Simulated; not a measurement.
# Electrostatic potential of 1T-TiTe₂ bilayer

1T-TiTe₂ bilayer between vacuum on both sides (PBE-D4, 12 × 12 k-points in the plane). The curve is the electrostatic potential energy of an electron, averaged over planes parallel to the surface; zero is the Fermi level.

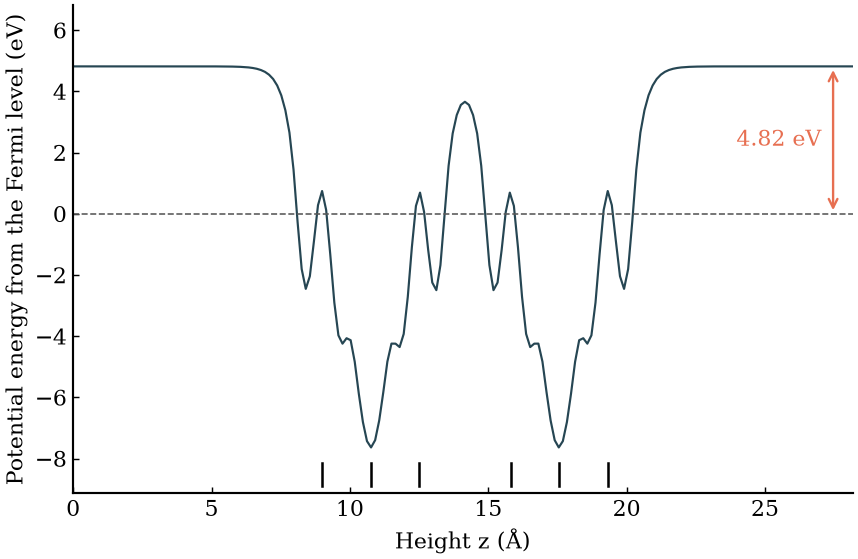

Away from the layers the potential is flat, and its height above the Fermi level is the work function: 4.82 eV on both faces. The ticks at the foot mark the six atomic layers, 10.3 Å from the first to the last. Near the atoms the curve depends on how their cores are smoothed; only its flat parts count here.

Unless a measurement is named, the values are calculated.

Measured cost: 34 s on 4 threads of Arm Neoverse V1, shared host (SCF, bands and DOS, PBE-D4, TiTe2, 6 atoms, k-mesh 12×12×1, cutoff 420 eV).
